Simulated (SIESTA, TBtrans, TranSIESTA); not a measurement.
## Transport through 7 atomic layers of Ge(001) between NiSi2(001) leads (relaxed at zero bias, lead layers held)

Aim: how much does the transmission of 7 atomic layers of Ge(001) between NiSi2(001) leads (relaxed at zero bias, lead layers held) hang on the level of theory, and what does each level cost? The current runs along the third cell vector; the first and last atoms are layers of the leads.

Method: PBE, numerical atomic orbitals (DZP), PseudoDojo norm-conserving files converted to PSML; other levels are named step by step, in the first sound run; inputs show where later runs differ, in SIESTA 5.4.2, TranSIESTA 5.4.2 and TBtrans 5.4.2.

### 1. Starting point

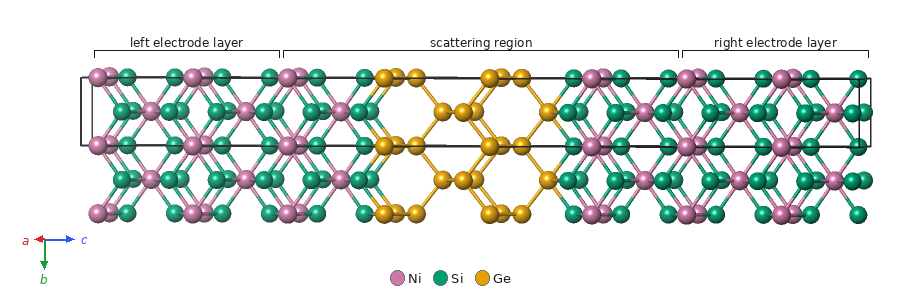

Start, viewed from the side, with the c axis across the page; nickel pink, silicon teal, germanium orange. 1×2×1 cells are drawn. Some periodic images of atoms are drawn too.

The cell holds 45 atoms: 12 Ni, 26 Si and 7 Ge. Its edges and angles: a = 3.847 Å, b = 3.847 Å, c = 44.632 Å, α = 90.0°, β = 90.0°, γ = 90.0°. Regions: left electrode layer, 12 atoms (4 Ni and 8 Si); scattering region, 21 atoms (4 Ni, 10 Si and 7 Ge); right electrode layer, 12 atoms (4 Ni and 8 Si). The structure's axis is c.

### 2. Relaxing the channel

The cell was put together by a script, and a conductance hangs on how the channel binds, so the channel relaxes first, in a cell of fixed length. The input lists the atoms that are held; the electrode layers are among them, since they must match the electrode run.

RELAX.fdf reads:

```
SystemLabel RELAX
NumberOfAtoms 45
NumberOfSpecies 3
%block ChemicalSpeciesLabel
  1 28 Ni
  2 14 Si
  3 32 Ge
%endblock ChemicalSpeciesLabel
LatticeConstant 1.0 Ang
%block LatticeVectors
  3.846661 0.000000 0.000000
  0.000000 3.846661 0.000000
  0.000000 0.000000 44.632000
%endblock LatticeVectors
AtomicCoordinatesFormat Ang
%block AtomicCoordinatesAndAtomicSpecies
  0.000000 0.000000 0.680000 1
  1.923330 0.000000 2.040000 2
  0.000000 1.923330 2.040000 2
  1.923330 1.923330 3.400000 1
  1.923330 0.000000 4.760000 2
  0.000000 1.923330 4.760000 2
  0.000000 0.000000 6.120000 1
  1.923330 0.000000 7.480000 2
  0.000000 1.923330 7.480000 2
  1.923330 1.923330 8.840000 1
  1.923330 0.000000 10.200000 2
  0.000000 1.923330 10.200000 2
  0.000000 0.000000 11.560000 1
  1.923330 0.000000 12.920000 2
  0.000000 1.923330 12.920000 2
  1.923330 1.923330 14.280000 1
  1.923330 0.000000 15.640000 2
  0.000000 1.923330 15.640000 2
  0.000000 0.000000 17.100000 3
  1.923330 0.000000 18.612000 3
  1.923330 1.923330 20.124000 3
  0.000000 1.923330 21.636000 3
  0.000000 0.000000 23.148000 3
  1.923330 0.000000 24.660000 3
  1.923330 1.923330 26.172000 3
  1.923330 0.000000 27.632000 2
  0.000000 1.923330 27.632000 2
  0.000000 0.000000 28.992000 1
  1.923330 0.000000 30.352000 2
  0.000000 1.923330 30.352000 2
  1.923330 1.923330 31.712000 1
  1.923330 0.000000 33.072000 2
  0.000000 1.923330 33.072000 2
  0.000000 0.000000 34.432000 1
  1.923330 0.000000 35.792000 2
  0.000000 1.923330 35.792000 2
  1.923330 1.923330 37.152000 1
  1.923330 0.000000 38.512000 2
  0.000000 1.923330 38.512000 2
  0.000000 0.000000 39.872000 1
  1.923330 0.000000 41.232000 2
  0.000000 1.923330 41.232000 2
  1.923330 1.923330 42.592000 1
  1.923330 0.000000 43.952000 2
  0.000000 1.923330 43.952000 2
%endblock AtomicCoordinatesAndAtomicSpecies
XC.Functional GGA
XC.Authors PBE
PAO.BasisSize DZP
PAO.EnergyShift 0.01 Ry
PAO.SplitNorm 0.15
Mesh.Cutoff 250 Ry
ElectronicTemperature 800 K
Spin non-polarized
MaxSCFIterations 70
SCF.MustConverge true
SCF.DM.Tolerance 0.001
SCF.H.Tolerance 0.01 eV
SCF.Mixer.Method Pulay
SCF.Mixer.Weight 0.05
SCF.Mixer.History 10
WriteMullikenPop 1
%block kgrid.MonkhorstPack
  5 0 0 0.0
  0 5 0 0.0
  0 0 1 0.0
%endblock kgrid.MonkhorstPack
MD.TypeOfRun Broyden
MD.Steps 16
MD.MaxForceTol 0.08 eV/Ang
MD.MaxDispl 0.15 Ang
Geometry.Must.Converge false
WriteForces true
WriteMDXmol true
%block Geometry.Constraints
  atom [1 -- 12]
  atom [34 -- 45]
%endblock Geometry.Constraints
```

Run with:

```console
> OMP_NUM_THREADS=1 mpirun -n 8 siesta RELAX.fdf > relax.out
```

Output:

```text
[set-up: chosen lines alone; mixer, timer, moment and ruler lines and repeats of a warning are left out throughout]
                           *  WELCOME TO SIESTA  *
reinit: Reading from file RELAX.fdf
reinit: System Label: RELAX
Semicore shell(s) with  8 electrons included in the valence for Ni
Semicore shell(s) with 10 electrons included in the valence for Ge
%block PAO.Basis                 # Define Basis set
# WARNING: This information might be incomplete!
Ni                    5                    # Species label, number of l-shells
 n=3   0   1                         # n, l, Nzeta
   2.208
   1.000
 n=4   0   2                         # n, l, Nzeta
   6.167      4.453
   1.000      1.000
 n=3   1   1                         # n, l, Nzeta
   2.442
   1.000
 n=4   1   1                         # n, l, Nzeta
   6.167
   1.000
 n=3   2   2                         # n, l, Nzeta
   3.774      2.322
   1.000      1.000
Si                    2                    # Species label, number of l-shells
 n=3   0   2                         # n, l, Nzeta
   5.392      3.847
   1.000      1.000
 n=3   1   2 P   1                   # n, l, Nzeta, Polarization, NzetaPol
   6.844      4.952
   1.000      1.000
Ge                    4                    # Species label, number of l-shells
 n=4   0   2                         # n, l, Nzeta
   5.264      3.748
   1.000      1.000
 n=4   1   2                         # n, l, Nzeta
   6.996      5.083
   1.000      1.000
 n=3   2   1                         # n, l, Nzeta
   2.782
   1.000
 n=4   2   1                         # n, l, Nzeta
   6.996
   1.000
%endblock PAO.Basis
siesta: System type = bulk
initatomlists: Number of atoms, orbitals, and projectors:     45   692   810
redata: Spin configuration                          = none
redata: Mesh Cutoff                                 =   250.0000 Ry
redata: Max. number of SCF Iter                     =       70
Total number of electrons:   418.000000
siesta: k-grid: Number of k-points = 13
  [ 1 -- 12 ]
  [ 34 -- 45 ]
                        Begin Broyden opt. move =      0
Attempting to read DM from file... Failed...
InitMesh: MESH = 40 x 40 x 432 = 691200
InitMesh: Mesh cutoff (required, used) =   250.000   258.927 Ry
[...]
iscf     Eharris(eV)        E_KS(eV)     FreeEng(eV)     dDmax    Ef(eV) dHmax(eV)
   scf:    1   -73167.935484   -74292.895924   -74293.070251  1.599823 -2.482271 88.866658
   scf:    2   -54952.143693   -68487.028931   -68487.288310  0.636451 -3.441962598.338019
   scf:    3   -73795.480567   -74635.459829   -74635.671606  0.688120 -3.034106 71.280736
   scf:    4   -74760.885960   -74717.383946   -74717.538848  0.145745 -3.064919 25.673936
   scf:    5   -74764.496978   -74766.193085   -74766.398845  0.119142 -3.504564 22.486323
   scf:    6   -74777.345974   -74772.949170   -74773.160455  0.031574 -3.596593 16.718192
   scf:    7   -74778.573007   -74778.164547   -74778.374527  0.022247 -3.623171  2.750403
   scf:    8   -74777.993108   -74778.156133   -74778.365724  0.004988 -3.624594  2.867999
   scf:    9   -74778.038919   -74778.170249   -74778.379031  0.008221 -3.625608  3.243373
   scf:   10   -74778.439814   -74778.546335   -74778.757547  0.035308 -3.631424  2.140027
   scf:   11   -74778.257787   -74778.521184   -74778.740260  0.033585 -3.670936  3.645885
   scf:   12   -74778.663582   -74778.614316   -74778.831723  0.005277 -3.660294  3.097219
[... 140 or more further cycles, with the geometry moves between them ...]
   scf:   15   -74779.747362   -74779.747360   -74779.994255  0.000292 -3.676494  0.009483
SCF Convergence by DM+H criterion
max |DM_out - DM_in|         :     0.0002917865
max |H_out - H_in|      (eV) :     0.0094829901
SCF cycle converged after 15 iterations
[...]
siesta: E_KS(eV) =           -74779.7474
[...]
Max    0.087467    constrained
[...]
[... cut ...]
[...]
scf:    2   775607.914271   208385.654222   208385.372868  4.341972 -3.208133**********
   scf:    3   -75209.608220   -74778.258465   -74778.509487  4.340605 -3.684683  9.495007
   scf:    4   -74778.131479   -74779.316070   -74779.563322  0.018974 -3.678962  5.354410
   scf:    5   -74779.711993   -74779.664427   -74779.911365  0.006848 -3.678031  2.377791
   scf:    6   -74779.756568   -74779.727963   -74779.974940  0.003366 -3.677786  1.093643
   scf:    7   -74779.754300   -74779.745489   -74779.992438  0.000911 -3.677907  0.373385
   scf:    8   -74779.747857   -74779.748420   -74779.995230  0.000881 -3.677521  0.089428
   scf:    9   -74779.748036   -74779.748470   -74779.995293  0.000187 -3.677329  0.096321
   scf:   10   -74779.748710   -74779.748614   -74779.995424  0.000149 -3.677228  0.048649
   scf:   11   -74779.748687   -74779.748664   -74779.995464  0.000077 -3.677184  0.007881
SCF Convergence by DM+H criterion
max |DM_out - DM_in|         :     0.0000770523
max |H_out - H_in|      (eV) :     0.0078810419
SCF cycle converged after 11 iterations
[...]
siesta: E_KS(eV) =           -74779.7487
[...]
Max    0.072679    constrained
[...]
outcoor: Relaxed atomic coordinates (Ang):
[...]
siesta: Final energy (eV):
siesta:  Band Struct. =  -11736.735598
siesta:       Kinetic =   39724.854765
siesta:       Hartree =   30288.153644
siesta:         Edftu =       0.000000
siesta:       Eso     =       0.000000
siesta:    Ext. field =       0.000000
siesta:         Exch. =  -11561.164900
siesta:         Corr. =    -728.628903
siesta:     Bulk bias =       0.000000
siesta:   Exch.-corr. =  -12289.793803
siesta:  Ion-electron = -100813.354942
siesta:       Ion-ion =  -31689.608329
siesta:       Ekinion =       0.000000
siesta: D3 dispersion =       0.000000
siesta:         Total =  -74779.748664
siesta:         Fermi =      -3.677184
[...]
WARNING: BASIS_ENTHALPY and BASIS_HARRIS_ENTHALPY files are deprecated. They will be removed in future releases.
[...]
Job completed
Job completed
```

It took 18 min on 8 MPI ranks of Arm Neoverse V2, shared host; peak memory 2.1 GiB.

Step by step:

| step | energy less that of the first step (eV) |
| --- | --- |
| 1 | 0.0000 |
| 2 | -0.3523 |
| 4 | -0.8099 |
| 5 | -0.8757 |
| 6 | -0.8988 |
| 8 | -0.9312 |
| 9 | -0.9385 |
| 10 | -0.9500 |
| 12 | -0.9699 |
| 13 | -0.9757 |

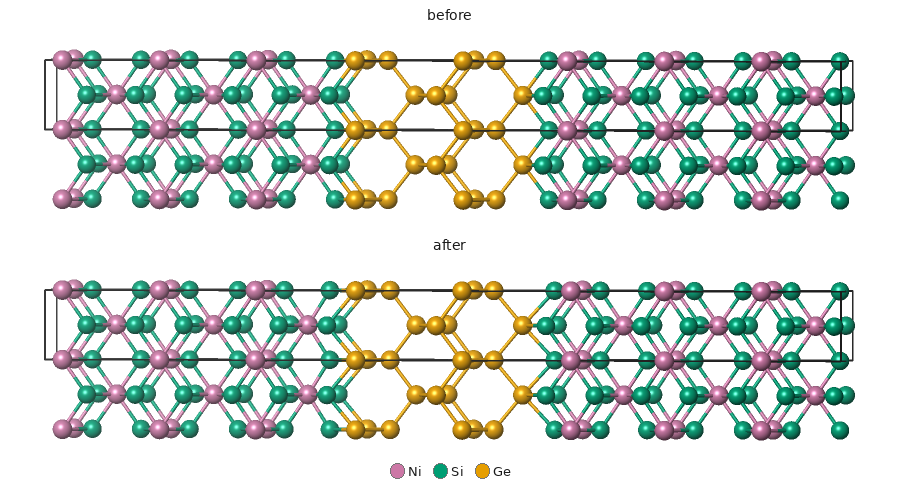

Before and after, at one scale.

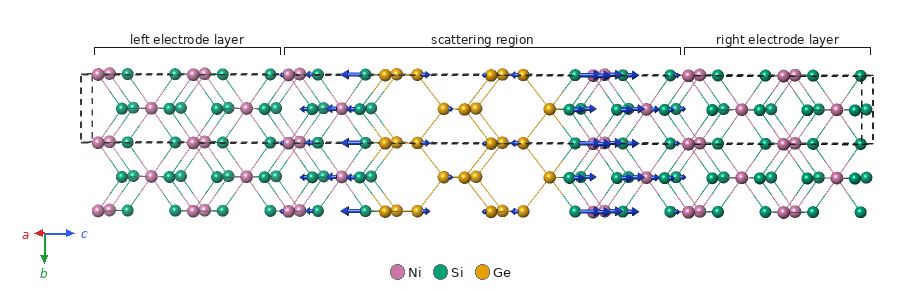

Displacements in the relaxation, exaggerated; the longest in the cell stands for 0.32 Å. 1×2×1 cells are drawn. Some periodic images of atoms are drawn too.

The atoms that moved most (Å):

```csv
atom,dx,dy,dz,length
Si26,0.000,0.000,0.324,0.324
Si17,0.000,0.000,-0.296,0.296
Ni28,0.000,0.000,0.198,0.198
Si30,0.000,0.000,0.173,0.173
Si29,0.000,0.000,0.171,0.171
Si27,0.000,0.000,0.159,0.159
Ni16,0.000,0.000,-0.159,0.159
Si18,0.000,0.000,-0.133,0.133
```

This step gave:

| Item | Value |
| --- | --- |
| free energy | -74779.9955 eV |
| Fermi energy | -3.677 eV |
| orbitals | 692 |
| largest force component on a free atom | 0.07268 eV/Å |
| geometry steps | 14 |

The path lists 10 of the run's 14 geometries, picked evenly, with step numbers rebuilt afterwards that can be off by one. From the first geometry to the last the energy changes by -0.977 eV.

### 3. The electrode

This step: PBE, numerical atomic orbitals (DZP), PseudoDojo norm-conserving files converted to PSML; periodic bulk run (SIESTA 5.4.2).

System of this step: principal layer of the lead. The structure is cubic, space group Fm-3m (No. 225). The conventional cell has a = 5.440 Å, b = 5.440 Å, c = 5.440 Å, α = 90.00°, β = 90.00°, γ = 90.00°. Nearest to Ni lie 8 Si at 2.36 Å. Nearest to Si lie 4 Ni at 2.36 Å. Farther neighbours are not listed.

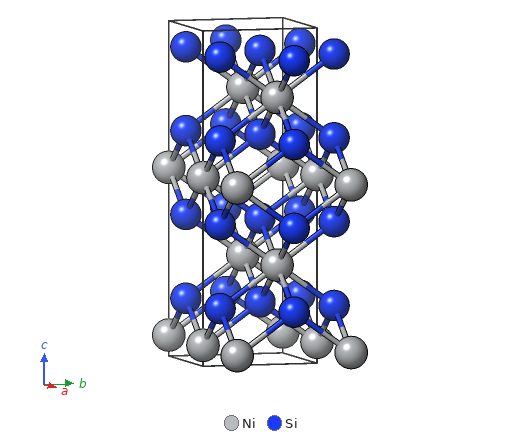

The cell of this step (nickel light grey, silicon blue). 2×1×1 cells are drawn. Some periodic images of atoms are drawn too.

The half-infinite leads enter through self-energies, which come from the Hamiltonian of one bulk principal layer. This run also gives the lead's Fermi level, to which the junction is matched.

ELEC.fdf reads:

```
SystemLabel ELEC
NumberOfAtoms 12
NumberOfSpecies 3
%block ChemicalSpeciesLabel
  1 28 Ni
  2 14 Si
  3 32 Ge
%endblock ChemicalSpeciesLabel
LatticeConstant 1.0 Ang
%block LatticeVectors
  3.846661 0.000000 0.000000
  0.000000 3.846661 0.000000
  0.000000 0.000000 10.880000
%endblock LatticeVectors
AtomicCoordinatesFormat Ang
%block AtomicCoordinatesAndAtomicSpecies
  0.000000 0.000000 0.680000 1
  1.923330 0.000000 2.040000 2
  0.000000 1.923330 2.040000 2
  1.923330 1.923330 3.400000 1
  1.923330 0.000000 4.760000 2
  0.000000 1.923330 4.760000 2
  0.000000 0.000000 6.120000 1
  1.923330 0.000000 7.480000 2
  0.000000 1.923330 7.480000 2
  1.923330 1.923330 8.840000 1
  1.923330 0.000000 10.200000 2
  0.000000 1.923330 10.200000 2
%endblock AtomicCoordinatesAndAtomicSpecies
XC.Functional GGA
XC.Authors PBE
PAO.BasisSize DZP
PAO.EnergyShift 0.01 Ry
PAO.SplitNorm 0.15
Mesh.Cutoff 300 Ry
ElectronicTemperature 300 K
Spin non-polarized
MaxSCFIterations 200
SCF.MustConverge true
SCF.DM.Tolerance 0.0001
SCF.H.Tolerance 0.001 eV
SCF.Mixer.Method Pulay
SCF.Mixer.Weight 0.05
SCF.Mixer.History 10
WriteMullikenPop 1
%block kgrid.MonkhorstPack
  8 0 0 0.0
  0 8 0 0.0
  0 0 10 0.0
%endblock kgrid.MonkhorstPack
Diag.ParallelOverK true
TS.HS.Save true
TS.DE.Save true
```

Run with:

```console
> OMP_NUM_THREADS=1 mpirun -n 8 siesta ELEC.fdf > dzp.lead.out
```

Output:

```text
[set-up: chosen lines alone; mixer, timer, moment and ruler lines and repeats of a warning are left out throughout]
                           *  WELCOME TO SIESTA  *
reinit: Reading from file ELEC.fdf
reinit: System Label: ELEC
Semicore shell(s) with  8 electrons included in the valence for Ni
Semicore shell(s) with 10 electrons included in the valence for Ge
%block PAO.Basis                 # Define Basis set
# WARNING: This information might be incomplete!
Ni                    5                    # Species label, number of l-shells
 n=3   0   1                         # n, l, Nzeta
   2.208
   1.000
 n=4   0   2                         # n, l, Nzeta
   6.167      4.453
   1.000      1.000
 n=3   1   1                         # n, l, Nzeta
   2.442
   1.000
 n=4   1   1                         # n, l, Nzeta
   6.167
   1.000
 n=3   2   2                         # n, l, Nzeta
   3.774      2.322
   1.000      1.000
Si                    2                    # Species label, number of l-shells
 n=3   0   2                         # n, l, Nzeta
   5.392      3.847
   1.000      1.000
 n=3   1   2 P   1                   # n, l, Nzeta, Polarization, NzetaPol
   6.844      4.952
   1.000      1.000
Ge                    4                    # Species label, number of l-shells
 n=4   0   2                         # n, l, Nzeta
   5.264      3.748
   1.000      1.000
 n=4   1   2                         # n, l, Nzeta
   6.996      5.083
   1.000      1.000
 n=3   2   1                         # n, l, Nzeta
   2.782
   1.000
 n=4   2   1                         # n, l, Nzeta
   6.996
   1.000
%endblock PAO.Basis
siesta: System type = bulk
initatomlists: Number of atoms, orbitals, and projectors:     12   180   216
redata: Spin configuration                          = none
redata: Mesh Cutoff                                 =   300.0000 Ry
redata: Max. number of SCF Iter                     =      200
Total number of electrons:   104.000000
siesta: k-grid: Number of k-points = 360
Attempting to read DM from file... Failed...
InitMesh: MESH = 48 x 48 x 120 = 276480
InitMesh: Mesh cutoff (required, used) =   300.000   336.207 Ry
[...]
iscf     Eharris(eV)        E_KS(eV)     FreeEng(eV)     dDmax    Ef(eV) dHmax(eV)
   scf:    1   -18776.787961   -19062.404570   -19062.408566  1.594863 -2.193035 38.087228
   scf:    2   -19206.601953   -19144.824818   -19144.829994  0.200160 -2.546820 21.699972
   scf:    3   -19192.461924   -19181.988329   -19181.996580  0.188252 -3.580093  2.676220
   scf:    4   -19171.288802   -19179.155459   -19179.161689  0.094668 -3.903076  6.006114
   scf:    5   -19183.949341   -19182.151207   -19182.159273  0.053132 -3.775072  2.206729
   scf:    6   -19182.111905   -19182.498151   -19182.507040  0.020708 -3.658124  0.939340
   scf:    7   -19181.458550   -19182.270517   -19182.278720  0.018100 -3.761577  1.890358
   scf:    8   -19182.614906   -19182.573934   -19182.582478  0.012576 -3.691034  0.006246
   scf:    9   -19182.572880   -19182.573544   -19182.582098  0.000415 -3.688796  0.067383
   scf:   10   -19182.573803   -19182.573921   -19182.582462  0.000557 -3.691903  0.015066
mix: Pulay -- inversion failed, > SVD [rank/size] 5 / 9
   scf:   11   -19182.573930   -19182.573937   -19182.582481  0.000116 -3.691266  0.002415
   scf:   12   -19182.573938   -19182.573938   -19182.582481  0.000008 -3.691308  0.001265
   scf:   13   -19182.573938   -19182.573938   -19182.582481  0.000009 -3.691355  0.000034
SCF Convergence by DM+H criterion
max |DM_out - DM_in|         :     0.0000085962
max |H_out - H_in|      (eV) :     0.0000344679
SCF cycle converged after 13 iterations
[...]
siesta: E_KS(eV) =           -19182.5739
[...]
Max    0.000005    constrained
[...]
siesta: Final energy (eV):
siesta:  Band Struct. =   -3128.721394
siesta:       Kinetic =    8946.092930
siesta:       Hartree =    7854.725209
siesta:         Edftu =       0.000000
siesta:       Eso     =       0.000000
siesta:    Ext. field =       0.000000
siesta:         Exch. =   -2513.757835
siesta:         Corr. =    -165.697253
siesta:     Bulk bias =       0.000000
siesta:   Exch.-corr. =   -2679.455088
siesta:  Ion-electron =  -25000.935982
siesta:       Ion-ion =   -8303.001007
siesta:       Ekinion =       0.000000
siesta: D3 dispersion =       0.000000
siesta:         Total =  -19182.573938
siesta:         Fermi =      -3.691355
[...]
WARNING: BASIS_ENTHALPY and BASIS_HARRIS_ENTHALPY files are deprecated. They will be removed in future releases.
[...]
Mulliken Atomic Populations:
Atom #   charge [q] valence [e]  Species
     1     0.340385   17.659615  Ni
     2    -0.170192    4.170192  Si
     3    -0.170192    4.170192  Si
     4     0.340384   17.659616  Ni
     5    -0.170192    4.170192  Si
     6    -0.170192    4.170192  Si
     7     0.340385   17.659615  Ni
     8    -0.170192    4.170192  Si
     9    -0.170192    4.170192  Si
    10     0.340384   17.659616  Ni
    11    -0.170192    4.170192  Si
    12    -0.170192    4.170192  Si
--------------------
 Total    -0.000000
[...]
Job completed
Job completed
```

Wall time 26 s (8 MPI ranks); peak memory 1.8 GiB.

Numbers from this step:

* free energy: -19182.5825 eV
* Fermi energy: -3.691 eV
* orbitals: 180
* largest coupling past the next principal layer: 0 eV

SIESTA lists orbital radii in bohr. The longest on the lead's atoms, 6.84 bohr, is 3.62 Å, so two such orbitals overlap up to 7.24 Å; the nearest atoms of layers two apart are 12.39 Å apart. The projectors of the pseudopotentials let the Hamiltonian reach a little farther than the overlap.

The open system couples each principal layer to its neighbours alone. The stored Hamiltonian has no element past the next layer.

[end of part 1 of 4]

[Logs are printed without paths, hosts, clocks, repeated set-up lines and the standing remarks that a program may print on its own settings, such as how far it seeks lower states.]

[Hosts, paths, dates, database ids (printed as entryN), source tags and the programs' standing remarks are cut or masked in the printed files.]

[The hand estimate by Mott's formula is printed only where it lies within 25 % of the full integral.]
